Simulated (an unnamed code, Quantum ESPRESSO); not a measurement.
# Thickness dependence of honeycomb GeSe, part 6 of 7

Aim: screening, gap and ionisation potential of honeycomb GeSe against the number of layers.

Quantum ESPRESSO 7.5; plane-wave DFT, PBE, SG15 norm-conserving pseudopotentials; geometry by the unnamed code with PAW datasets.

So far. Step 13 (Potential by pp.x, 2 layers): The slope in the vacuum is 0.100 eV/Å for an applied 0.10 V/Å, as it should be. Step 14 (Bands along a path, 2 layers: no field): Along this path the valence top lies between K and Γ and the conduction bottom between Γ and M.

## Step 16: Relaxation with the unnamed code, 3 layers

Level of this step: plane-wave DFT, PBE-D3(BJ), unnamed-code PAW (unnamed code).

System of this step: honeycomb GeSe, 3 layers, AA' stacking. The cell holds 6 atoms: 3 Se and 3 Ge. Its edges and angles: a = 3.670 Å, b = 3.670 Å, c = 27.950 Å, α = 90.0°, β = 90.0°, γ = 120.0°. It derives from GeSe. Vacuum lies along c.

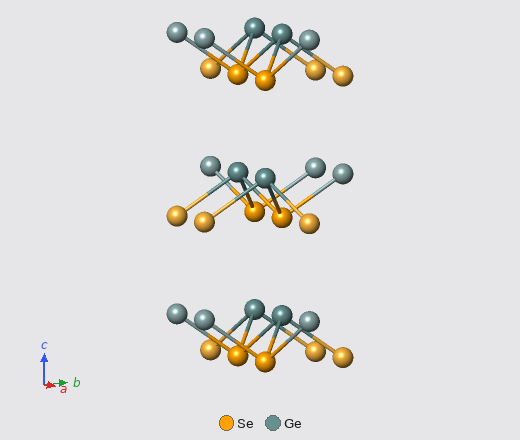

The cell of this step (selenium orange, germanium teal). 2×1×1 cells are drawn. Some periodic images of atoms are drawn too.

input.yaml

```yaml
crystal:
  lattice:
    - [3.67, 0.0, 0.0]
    - [-1.835, 3.1783132319, 0.0]
    - [0.0, 0.0, 27.95]
  atoms:
    - { symbol: Se, position: [0.6666666667, 0.3333333333, 0.3041144902] }
    - { symbol: Ge, position: [0.3333333333, 0.6666666667, 0.3559928444] }
    - { symbol: Se, position: [0.3333333333, 0.6666666667, 0.4740608229] }
    - { symbol: Ge, position: [0.6666666667, 0.3333333333, 0.5259391771] }
    - { symbol: Se, position: [0.6666666667, 0.3333333333, 0.6440071556] }
    - { symbol: Ge, position: [0.3333333333, 0.6666666667, 0.6958855098] }
kpoints:
  mp_grid: { grid: [12, 12, 1] }
hamiltonian:
  xc: pbe
  dispersion: d3bj
scf:
  occupations: { method: fermi_dirac, width: 0.05 }
  convergence: { dr2_threshold: 1.0e-08 }
efield:
  axis: 3
  dipole_correction: true
  ramp_position: 0.97
  ramp_width: 0.04
relax:
  f_tol: 0.01
  cell: { fix: [c, alpha, beta] }
output:
  write_potential: true
  write_density: true
  volumetric_format: npy
```

Started as:

```
$ dft run input.yaml --threads 4 --pin off --max-ram 16384MiB --backend cpu --events-out ev --progress --plain --runs-dir out
```

Numbers of over 12 decimals in the logs are rounded to 6 here.

Log:

```text
[...]
Crystal: 6 atoms, lattice volume = 326.020 Å³
Basis set: ecut = 420 eV, 6357 PW (Γ), exchange–correlation on 50×50×384 points (8 copies of the dense FFT grid, shifted against one another)
Bands: 54, of which v1, the nominal top of the filled ones, is band 45 counted from 1 (44 counted from 0)
Symmetry: 6 space group operations
[...]
k-points: 19 of 144 (time reversal used)
[...]
SCF iter   1: F=—  HF=-29294.627296 eV  |F-HF|=—  |Δ(HF+E_count)|=         —  Δρ=2.12e-3  dr2=1.65e-1  ethr=1.77e-3  p=0.166 e·Å  D=9.21e-2 V/Å  ΔV_dip=-2.58 eV  dr2_dipole=1.34e-1  V_vac-E_F(+/−)=3.21/5.79 eV  ⟨swp⟩=7.1  Hψ=3971  notcnv=0  defer=8
[...]
SCF iter  10: F=-29294.610416 eV  HF=-29294.610416 eV  |F-HF|=1.16e-10  |Δ(HF+E_count)|=   3.98e-8  Δρ=4.94e-7  dr2=2.06e-9  ethr=1.11e-11  p=0.098 e·Å  D=5.46e-2 V/Å  ΔV_dip=-1.53 eV  dr2_dipole=1.03e-9  V_vac-E_F(+/−)=3.65/5.18 eV  ⟨swp⟩=8.0  Hψ=5501  notcnv=0
SCF 1 converged in 10 iterations: F = -29294.610416 eV  dr2 = 2.06e-9
[...]
relax step   1: F+E_penalty+E_count = -29294.61041630 eV  Δ(F+E_penalty+E_count) = +0.000e0 eV  max|allowed force component| = 3.576e-1 eV/Å  Δτ_max = 0.0000 Å  P = +0.109 GPa  Ω = 326.020 Å³  fix = [c, alpha, beta]  reactions: c +0.918 GPa  (10 SCF iters, accepted)
Crystal: 6 atoms, lattice volume = 325.902 Å³
Basis set: ecut = 420 eV, 6333 PW (Γ), exchange–correlation on 50×50×384 points (8 copies of the dense FFT grid, shifted against one another)
[...]
SCF iter  10: F=-29294.677680 eV  HF=-29294.677680 eV  |F-HF|=1.37e-8  |Δ(HF+E_count)|=   1.39e-7  Δρ=1.19e-6  dr2=5.94e-9  ethr=1.11e-11  p=0.090 e·Å  D=5.00e-2 V/Å  ΔV_dip=-1.40 eV  dr2_dipole=7.63e-12  V_vac-E_F(+/−)=3.75/5.15 eV  ⟨swp⟩=7.0  Hψ=6414  notcnv=0
SCF 2 converged in 10 iterations: F = -29294.677680 eV  dr2 = 5.94e-9
relax step   2: F+E_penalty+E_count = -29294.67767970 eV  Δ(F+E_penalty+E_count) = -6.726e-2 eV  max|allowed force component| = 3.095e-1 eV/Å  Δτ_max = 0.1947 Å  P = +0.247 GPa  Ω = 325.902 Å³  energy of the carried Pulay correction = +6.145e-6 eV  fix = [c, alpha, beta]  reactions: c +1.011 GPa  (10 SCF iters, accepted)
Crystal: 6 atoms, lattice volume = 324.379 Å³
Basis set: ecut = 420 eV, 6309 PW (Γ), exchange–correlation on 50×50×384 points (8 copies of the dense FFT grid, shifted against one another)
[...]
SCF iter  10: F=-29294.709361 eV  HF=-29294.709361 eV  |F-HF|=2.99e-9  |Δ(HF+E_count)|=   3.82e-8  Δρ=5.52e-7  dr2=1.23e-9  ethr=1.11e-11  p=0.090 e·Å  D=5.01e-2 V/Å  ΔV_dip=-1.40 eV  dr2_dipole=1.29e-11  V_vac-E_F(+/−)=3.80/5.20 eV  ⟨swp⟩=8.2  Hψ=5700  notcnv=0
SCF 3 converged in 10 iterations: F = -29294.709361 eV  dr2 = 1.23e-9
relax step   3: F+E_penalty+E_count = -29294.70936073 eV  Δ(F+E_penalty+E_count) = -3.168e-2 eV  max|allowed force component| = 1.470e-1 eV/Å  Δτ_max = 0.1317 Å  P = +0.018 GPa  Ω = 324.379 Å³  energy of the carried Pulay correction = +8.574e-5 eV  fix = [c, alpha, beta]  reactions: c +0.517 GPa  (10 SCF iters, accepted)
[...]
relax step   4: F+E_penalty+E_count = -29294.72734600 eV  Δ(F+E_penalty+E_count) = -1.799e-2 eV  max|allowed force component| = 1.968e-2 eV/Å  Δτ_max = 0.1347 Å  P = -0.062 GPa  Ω = 320.813 Å³  energy of the carried Pulay correction = +2.736e-4 eV  fix = [c, alpha, beta]  reactions: c +0.097 GPa  (10 SCF iters, accepted)
[...]
relax step   5: F+E_penalty+E_count = -29294.72984771 eV  Δ(F+E_penalty+E_count) = -2.502e-3 eV  max|allowed force component| = 1.631e-2 eV/Å  Δτ_max = 0.0504 Å  P = -0.020 GPa  Ω = 319.159 Å³  energy of the carried Pulay correction = +3.614e-4 eV  fix = [c, alpha, beta]  reactions: c +0.022 GPa  (8 SCF iters, accepted)
[...]
relax step   6: F+E_penalty+E_count = -29294.73027273 eV  Δ(F+E_penalty+E_count) = -4.250e-4 eV  max|allowed force component| = 6.542e-3 eV/Å  Δτ_max = 0.0286 Å  P = +0.011 GPa  Ω = 318.376 Å³  energy of the carried Pulay correction = +4.031e-4 eV  fix = [c, alpha, beta]  reactions: c +0.002 GPa  (8 SCF iters, accepted)
[...]
SCF iter   3: F=-29294.729882 eV  HF=-29294.729882 eV  |F-HF|=4.55e-10  |Δ(HF+E_count)|=   4.18e-8  Δρ=2.13e-6  dr2=6.97e-9  ethr=1.11e-11  p=0.081 e·Å  D=4.63e-2 V/Å  ΔV_dip=-1.29 eV  dr2_dipole=1.10e-9  V_vac-E_F(+/−)=3.92/5.21 eV  ⟨swp⟩=8.4  Hψ=6284  notcnv=0
SCF 7 converged in 3 iterations: F = -29294.729882 eV  dr2 = 6.97e-9
relax step   7: F+E_penalty+E_count = -29294.72988182 eV  Δ(F+E_penalty+E_count) = +3.909e-4 eV  max|allowed force component| = 6.472e-3 eV/Å  Δτ_max = 0.0000 Å  P = +0.011 GPa  Ω = 318.376 Å³  fix = [c, alpha, beta]  reactions: c +0.002 GPa  stress off target by 1.57e-2 GPa on what of the cell is left free  SCF on the basis re-selected at this cell (its energy is not comparable with the rows above)  (3 SCF iters)
[...]
SCF converged after 3 iterations
Free energy (F): -29294.729882 eV
[...]
Internal energy: -29294.729876 eV  (E = F + TS)
E sigma→0 (E₀):  -29294.729879 eV
Entropy (-TS):   -0.000006 eV (-0.001 meV/atom)
Fermi energy:    1.337208 eV
Dipole field:    D = 0.046356 V/Å  (p = 0.081561 e·Å, saw-weighted, corrected)
Work function:   Φ+ = 3.9198 eV   Φ− = 5.2154 eV
[...]
--- Forces (eV/Å), atoms counted from 1 ---
  atom   1  Se     0.00000000    -0.00000000    -0.00153014
  atom   2  Ge    -0.00000000    -0.00000000    -0.00086601
  atom   3  Se    -0.00000000     0.00000000     0.00189961
  atom   4  Ge     0.00000000     0.00000000    -0.00195205
  atom   5  Se     0.00000000    -0.00000000     0.00647551
  atom   6  Ge     0.00000000    -0.00000000    -0.00400589
  max |Σ_I F_I| component: 2.10e-5 eV/Å
--- Stress (GPa, compression-positive) ---
        0.015702       0.000000       0.000000
        0.000000       0.015702       0.000000
        0.000000       0.000000       0.002435
  P = ⅓ Tr σ = 0.0113 GPa (0.113 kbar)
--- Band table (eV; the first three rows and the last of 19) ---
  k-point 0: bands = [... 41 lower, 0.0788, 0.5295, 0.5295, 0.6344, 2.2832, 2.9447, 3.4338, 4.3750, ... 5 higher]
  k-point 1: bands = [... 41 lower, -0.0601, -0.0475, 0.3903, 0.7402, 2.7334, 3.3361, 3.8011, 4.1895, ... 5 higher]
  k-point 2: bands = [... 41 lower, -0.3947, -0.0186, 0.0552, 0.7766, 2.7083, 3.2082, 3.6800, 4.2711, ... 5 higher]
  k-point 18: bands = [... 41 lower, -1.5754, -1.2999, -0.8324, -0.3771, 2.0243, 2.5300, 3.0756, 4.0909, ... 5 higher]
--- Relaxed structure (6 steps of the walk, 6 accepted, 1 SCFs on fresh bases) ---
[...]
cell:  # Å, volume = 318.3763 Å³
    - [3.626721, -3.203271562171027e-18, 0]
    - [-1.813361, 3.140833, 0]
    - [0, 0, 27.95]
  atoms:
    - { symbol: Se, position: [0.666667, 0.333333, 0.286209] }
    - { symbol: Ge, position: [0.333333, 0.666667, 0.338263] }
    - { symbol: Se, position: [0.333333, 0.666667, 0.473934] }
    - { symbol: Ge, position: [0.666667, 0.333333, 0.526052] }
    - { symbol: Se, position: [0.666667, 0.333333, 0.661688] }
    - { symbol: Ge, position: [0.333333, 0.666667, 0.713854] }
```

Run time: 54 s. Hardware: 4 threads of Arm Neoverse V1, shared host; peak memory 0.81 GiB.

Step by step:

| step | energy less that of the first step (eV) | largest force component (eV/Å) | pressure (GPa) | volume (Å³) |
| --- | --- | --- | --- | --- |
| 1 | 0.0000 | 0.3576 | 0.11 | 326.02 |
| 2 | -0.0673 | 0.3095 | 0.25 | 325.90 |
| 3 | -0.0989 | 0.1470 | 0.02 | 324.38 |
| 4 | -0.1169 | 0.0197 | -0.06 | 320.81 |
| 5 | -0.1194 | 0.0163 | -0.02 | 319.16 |
| 6 | -0.1199 | 0.0065 | 0.01 | 318.38 |
| 7* | -0.1195 | 0.0065 | 0.01 | 318.38 |

Relaxation steps marked * repeat the geometry before them on a plane-wave basis chosen anew for their cell, so energy and pressure can jump there.

Forces are held to the 6 operations that the run works with; a distortion that breaks them can't arise in this run.

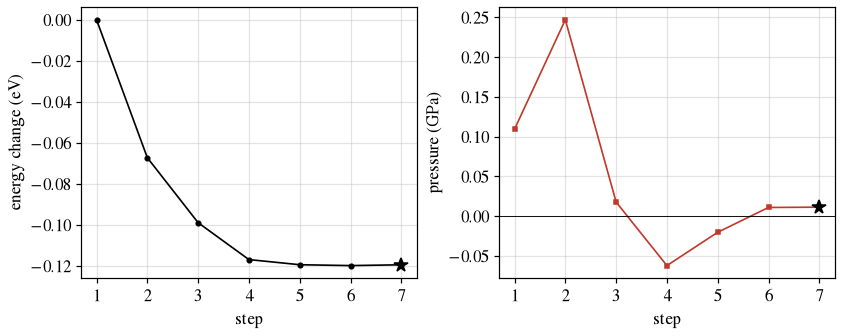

Energy and pressure along the relaxation. Stars mark steps on a basis chosen anew.

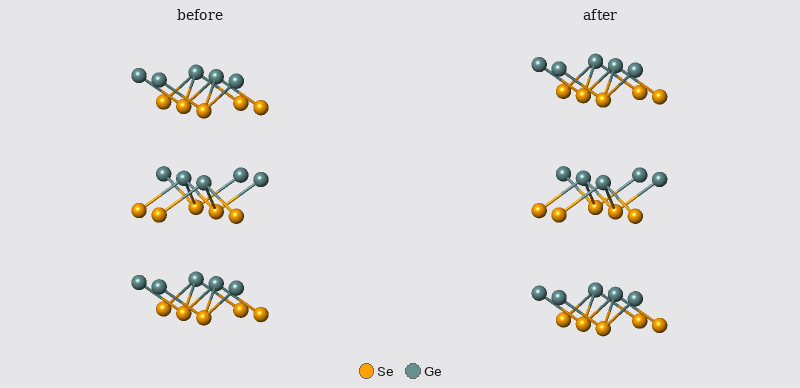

The structure before and after the relaxation, drawn at the same scale.

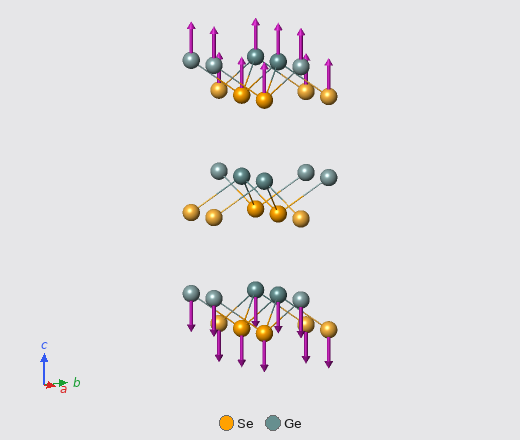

Displacements in the relaxation, exaggerated, measured against the changing cell; the longest in the cell stands for 0.50 Å. 2×1×1 cells are drawn. Some periodic images of atoms are drawn too.

| cell as run | before | after | change |
| --- | --- | --- | --- |
| a (Å) | 3.670 | 3.627 | -1.2 % |
| b (Å) | 3.670 | 3.627 | -1.2 % |

The atoms that moved most (Å, along periodic axes as changes of fractional coordinates times the final cell, across vacuum about the mean position):

| atom | dx | dy | dz | length |
| --- | --- | --- | --- | --- |
| Ge6 | 0.000 | 0.000 | 0.502 | 0.502 |
| Se1 | 0.000 | 0.000 | -0.500 | 0.500 |
| Ge2 | 0.000 | 0.000 | -0.496 | 0.496 |
| Se5 | 0.000 | 0.000 | 0.494 | 0.494 |

The relaxed structure:

```cif
data_structure
_symmetry_space_group_name_H-M 'P 1'
_symmetry_Int_Tables_number 1
_cell_length_a 3.6267
_cell_length_b 3.6267
_cell_length_c 27.9500
_cell_angle_alpha 90.000
_cell_angle_beta 90.000
_cell_angle_gamma 120.000
_cell_volume 318.38
loop_
_atom_site_label
_atom_site_type_symbol
_atom_site_fract_x
_atom_site_fract_y
_atom_site_fract_z
_atom_site_occupancy
Se1 Se 0.66667 0.33333 0.28621 1
Ge2 Ge 0.33333 0.66667 0.33826 1
Se3 Se 0.33333 0.66667 0.47393 1
Ge4 Ge 0.66667 0.33333 0.52605 1
Se5 Se 0.66667 0.33333 0.66169 1
Ge6 Ge 0.33333 0.66667 0.71385 1
```

Numbers from this step:

- free energy: -29294.7299 eV
- Fermi energy: 1.337 eV
- gap by band count: 1.046 eV
- dipole along the normal: 0.08156 e·Å
- vacuum level at the upper face over a Fermi level inside the gap: 3.920 eV
- vacuum level at the lower face over a Fermi level inside the gap: 5.215 eV

## Step 17: SCF with pw.x, 3 layers: no field

Level of this step: plane-wave DFT, PBE, SG15 norm-conserving pseudopotentials (Quantum ESPRESSO 7.5).

n3.f0.in

```
&control
  prefix = 'n3.f0'
  outdir = './out'
  pseudo_dir = './pseudo'
  calculation = 'scf'
  tprnfor = .true.
  tefield = .true.
  dipfield = .true.
/
&system
  ibrav = 0
  nat = 6
  ntyp = 2
  ecutwfc = 60
  ecutrho = 240
  occupations = 'smearing'
  smearing = 'fd'
  degauss = 0.004
  edir = 3
  emaxpos = 0.97
  eopreg = 0.04
  eamp = 0.0
  nbnd = 34
/
&electrons
  conv_thr = 1e-09
  mixing_beta = 0.4
  electron_maxstep = 120
  mixing_mode = 'plain'
/
ATOMIC_SPECIES
  Se  78.9710  Se_ONCV_PBE-1.2.upf
  Ge  72.6300  Ge_ONCV_PBE-1.2.upf
CELL_PARAMETERS angstrom
  3.62672124216513 -0.00000000000000 0.00000000000000
  -1.81336062108257 3.14083272815966 0.00000000000000
  0.00000000000000 0.00000000000000 27.95000000000000
ATOMIC_POSITIONS crystal
  Se  0.666666666667 0.333333333333 0.286209145173
  Ge  0.333333333333 0.666666666667 0.338263280411
  Se  0.333333333333 0.666666666667 0.473933722799
  Ge  0.666666666667 0.333333333333 0.526052094612
  Se  0.666666666667 0.333333333333 0.661687971111
  Ge  0.333333333333 0.666666666667 0.713853785895
K_POINTS automatic
  12 12 1 0 0 0
```

Started as:

```
$ OMP_NUM_THREADS=1 mpirun -n 4 pw.x -nk 4 -in n3.f0.in > n3.f0.out
```

Log:

```text
[banner, memory and clock lines left out]
Program PWSCF v.7.5 starts
[...]
number of electrons       =        60.00
     number of Kohn-Sham states=           34
     kinetic-energy cutoff     =      60.0000  Ry
     charge density cutoff     =     240.0000  Ry
[...]
number of k points=    74  Fermi-Dirac smearing, width (Ry)=  0.0040
[...]
Dense  grid:   134721 G-vectors     FFT dimensions: (  36,  36, 270)
[...]
negative rho (up, down):  2.461E-04 0.000E+00
[...]
Starting wfcs are random
[...]
negative rho (up, down):  2.424E-05 0.000E+00
[...]
estimated scf accuracy    <       0.17796523 Ry
[...]
negative rho (up, down):  1.916E-05 0.000E+00
[...]
estimated scf accuracy    <      31.15132337 Ry
[...]
negative rho (up, down):  1.143E-05 0.000E+00
[...]
estimated scf accuracy    <       0.04602818 Ry
[...]
negative rho (up, down):  6.214E-06 0.000E+00
[...]
estimated scf accuracy    <       0.04075969 Ry
[...]
negative rho (up, down):  1.432E-06 0.000E+00
[...]
estimated scf accuracy    <       0.01746085 Ry
[...]
negative rho (up, down):  3.194E-07 0.000E+00
[...]
estimated scf accuracy    <       0.00939251 Ry
[...]
estimated scf accuracy    <       0.00666459 Ry
[...]
estimated scf accuracy    <       0.00556951 Ry
[...]
estimated scf accuracy    <       0.00470991 Ry
[...]
estimated scf accuracy    <       0.00408336 Ry
[...]
negative rho (up, down):  1.875E-07 0.000E+00
[...]
estimated scf accuracy    <       0.00292498 Ry
[...]
estimated scf accuracy    <       0.00003245 Ry
[...]
estimated scf accuracy    <       0.00002671 Ry
[...]
estimated scf accuracy    <       0.00000037 Ry
[...]
estimated scf accuracy    <       0.00000011 Ry
[...]
estimated scf accuracy    <       0.00000001 Ry
[...]
estimated scf accuracy    <       0.00000001 Ry
[...]
Total length         50.7051 bohr
[...]
estimated scf accuracy    <          1.1E-09 Ry
[...]
Computed dipole along edir(3) :
        Dipole                0.1513 Ry au,          0.3845 Debye
        Dipole field          0.0009 Ry au,
        Potential amp.       -0.0897 Ry
        Total length         50.7051 bohr
[...]
the Fermi energy is     1.3369 ev
!    total energy              =    -481.52734975 Ry
     estimated scf accuracy    <          1.5E-10 Ry
     smearing contrib. (-TS)   =      -0.00000111 Ry
     internal energy E=F+TS    =    -481.52734864 Ry
[...]
one-electron contribution =   -2364.28854174 Ry
     hartree contribution      =    1192.89748288 Ry
     xc contribution           =     -64.44678785 Ry
     ewald contribution        =     754.31036420 Ry
     electric field correction =       0.00013387 Ry
     convergence has been achieved in  19 iterations
[...]
Total force =     0.005203     Total SCF correction =     0.000059
[...]
```

Read from the output:

* free energy: -6551.5134 eV
* dipole along the normal: 0.08005 e·Å
* valence top, on the run's zero: 0.7800 eV
* conduction bottom, on the run's zero: 1.824 eV
* gap by band count: 1.044 eV

## Step 18: Potential by pp.x, 3 layers

n3.f0.pot.in

```
&inputpp
  prefix = 'n3.f0'
  outdir = './out'
  filplot = 'n3.f0.pot.dat'
  plot_num = 11
/
```

Started as:

```
$ OMP_NUM_THREADS=1 mpirun -n 4 pp.x -in n3.f0.pot.in > n3.f0.pot.out
```

Numbers from this step:

| Property | Result |
| --- | --- |
| slope of the potential above | 1.79e-4 eV/Å |
| upper vacuum line continued to the top atoms, over the valence top | 4.486 eV |
| slope of the potential below | -5.75e-5 eV/Å |
| lower vacuum line continued to the bottom atoms, over the valence top | 5.758 eV |
| vacuum level at the upper face over the valence top of the mesh | 4.487 eV |
| vacuum level at the lower face over the valence top of the mesh | 5.758 eV |

## Step 19: SCF with pw.x, 3 layers: field 0.1 V/Å

n3.f1.in is the input of step 17 with these lines changed:

```diff
@@ -1,3 +1,3 @@
 &control
-  prefix = 'n3.f0'
+  prefix = 'n3.f1'
   outdir = './out'
@@ -21,3 +21,3 @@
   eopreg = 0.04
-  eamp = 0.0
+  eamp = 0.00194469
   nbnd = 34
@@ -29,2 +29,3 @@
   mixing_mode = 'plain'
+  startingpot = 'file'
 /
```

Started as:

```
$ cp -r out/n3.f0.save out/n3.f1.save
$ OMP_NUM_THREADS=1 mpirun -n 4 pw.x -nk 4 -in n3.f1.in > n3.f1.out
```

Log:

```text
[banner, memory and clock lines left out]
Program PWSCF v.7.5 starts
[...]
number of electrons       =        60.00
     number of Kohn-Sham states=           34
     kinetic-energy cutoff     =      60.0000  Ry
     charge density cutoff     =     240.0000  Ry
[...]
number of k points=    74  Fermi-Dirac smearing, width (Ry)=  0.0040
[...]
Dense  grid:   134721 G-vectors     FFT dimensions: (  36,  36, 270)
     The initial density is read from file :
[...]
Starting wfcs are random
[...]
estimated scf accuracy    <       0.01602137 Ry
[...]
estimated scf accuracy    <       0.66082792 Ry
[...]
estimated scf accuracy    <       0.00402560 Ry
[...]
estimated scf accuracy    <       0.00203323 Ry
[...]
estimated scf accuracy    <       0.00154245 Ry
[...]
estimated scf accuracy    <       0.00076991 Ry
[...]
estimated scf accuracy    <       0.00053510 Ry
[...]
estimated scf accuracy    <       0.00038646 Ry
[...]
estimated scf accuracy    <       0.00016099 Ry
[...]
estimated scf accuracy    <       0.00005671 Ry
[...]
estimated scf accuracy    <       0.00000104 Ry
[...]
estimated scf accuracy    <       0.00000026 Ry
[...]
estimated scf accuracy    <          9.2E-09 Ry
[...]
estimated scf accuracy    <       0.00000002 Ry
[...]
Computed dipole along edir(3) :
        Dipole                0.2983 Ry au,          0.7581 Debye
        Dipole field          0.0017 Ry au,
        E field amplitude [Ha a.u.]:  1.9447E-03
        Potential amp.        0.0203 Ry
        Total length         50.7051 bohr
[...]
the Fermi energy is     1.3706 ev
!    total energy              =    -481.52822434 Ry
     estimated scf accuracy    <          6.7E-10 Ry
     smearing contrib. (-TS)   =      -0.00000035 Ry
     internal energy E=F+TS    =    -481.52822399 Ry
[...]
one-electron contribution =   -2364.24234149 Ry
     hartree contribution      =    1192.85341688 Ry
     xc contribution           =     -64.44902384 Ry
     ewald contribution        =     754.31036420 Ry
     electric field correction =      -0.00063974 Ry
     convergence has been achieved in  15 iterations
[...]
Total force =     0.004917     Total SCF correction =     0.000142
[...]
```

This step gave:

```
free energy                          : -6551.5253 eV
Fermi energy                         : 1.371 eV
dipole along the normal              : 0.1578 e·Å
valence top, on the run's zero       : 0.7480 eV
conduction bottom, on the run's zero : 1.925 eV
gap by band count                    : 1.177 eV
```

## Step 20: Potential by pp.x, 3 layers

n3.f1.pot.in

```
&inputpp
  prefix = 'n3.f1'
  outdir = './out'
  filplot = 'n3.f1.pot.dat'
  plot_num = 11
/
```

Started as:

```
$ OMP_NUM_THREADS=1 mpirun -n 4 pp.x -in n3.f1.pot.in > n3.f1.pot.out
```

This step gave:

| Item | Value |
| --- | --- |
| slope of the potential above | 0.1001 eV/Å |
| upper vacuum line continued to the top atoms, over the valence top | 4.508 eV |
| slope of the potential below | 0.09993 eV/Å |
| lower vacuum line continued to the bottom atoms, over the valence top | 5.821 eV |

The slope in the vacuum is 0.100 eV/Å for an applied 0.10 V/Å, as it should be.

(Continued in part 7 of 7.)

[Logs are printed without paths, hosts, clocks, repeated set-up lines and the standing remarks that a program may print on its own settings, such as how far it seeks lower states.]

[Hosts, paths, dates, database ids (printed as entryN), source tags and the programs' standing remarks are cut or masked in the printed files.]

[Maps of the electrostatic potential energy from the unnamed code leave out the sawtooth potential of an applied field or a dipole correction, so their vacuum need not be flat; planar profiles and work functions include it.]
